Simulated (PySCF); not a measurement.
**C7H13ClOSi: density, localisation and related maps**

The calculation's input:

```
{"job": {"kind": "nmr", "xc": "PBE0", "basis": "pcSseg-1"}, "charge": 0, "multiplicity": 1}
C     -4.839048     0.099967     0.309634
C     -3.466355    -0.363569     0.309285
C     -2.334551    -0.758225     0.313384
C     -0.968849    -1.226975     0.332214
Si     0.266333     0.218943     0.302303
C      0.152450     1.105740    -1.396894
Cl     1.196251     2.557505    -1.406424
O      1.687718    -0.524255     0.491476
C      3.006366    -0.028619     0.473825
C      3.956631    -1.136587     0.048132
H     -5.481063    -0.625397    -0.190246
H     -5.187567     0.230227     1.334172
H     -4.913339     1.054533    -0.211313
H     -0.813004    -1.817622     1.235747
H     -0.809044    -1.891170    -0.520031
H      0.001094     1.229770     1.330244
H     -0.852446     1.449991    -1.626974
H      0.498486     0.482401    -2.219923
H      3.254193     0.321203     1.482051
H      3.079595     0.820278    -0.211535
H      3.728947    -1.452906    -0.966415
H      3.850107    -1.991798     0.710375
H      4.982343    -0.780432     0.086994
```

Run with:

```sh
OMP_NUM_THREADS=1 python probes_run.py task.json out
```

Geometry: GFN2-xTB.

These are results of PBE0/pcSseg-1, SCF density, gas phase, non-relativistic in PySCF, not measurements.

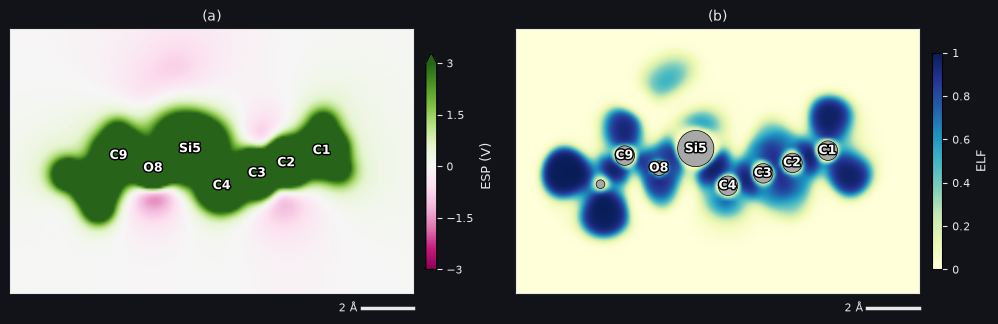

Figure 1. (a) molecular electrostatic potential; (b) ELF on the plane of atoms C3, C4 and Si5. Grey discs cover the atomic cores in the ELF map.

Q: Describe what can be read from this map.

A: The section cuts through C, Si and O sites.
C–C (1.20 Å): the ELF peaks at about 0.80 between the atoms; a short, multiple covalent bond.
C–O (1.41 Å): the ELF peaks at about 0.90 between the atoms (a shared but strongly polarised pair).
Si–O (1.62 Å): the ELF peaks at about 0.85 between the atoms; a short, strongly polar bond.
C–Si (1.90 Å): the ELF peaks at about 0.95 between the atoms (a covalent bond).
The ELF also peaks beside O8, away from the bonds: lone-pair regions.
In this plane, outside the dense part of the molecule, the potential is most negative (−1.6 V) near O8.

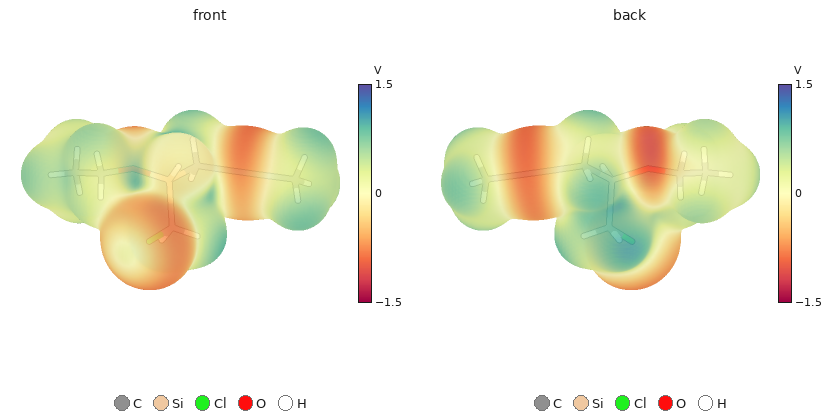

Figure 2. The molecular electrostatic potential painted on the density surface at 0.002 e/bohr³, seen from the front and from behind; the colour scale runs from red (negative) to blue (positive).

Q: Describe the electrostatic potential map.

A: The most negative region (about −1.0 V) lies over O8, the most positive (about +1.0 V) over Si5 and H18. O8 is a likely acceptor of a hydrogen bond.

Q: How polar is the molecule by this calculation?

A: Its dipole moment is 1.06 D.

Cost: the PBE0/pcSseg-1 NMR shielding run behind this (23 atoms in its input) took 2.5 min (wall time) on one thread of Arm Neoverse N1, with a peak memory of 1.1 GiB. The host was shared with other jobs.
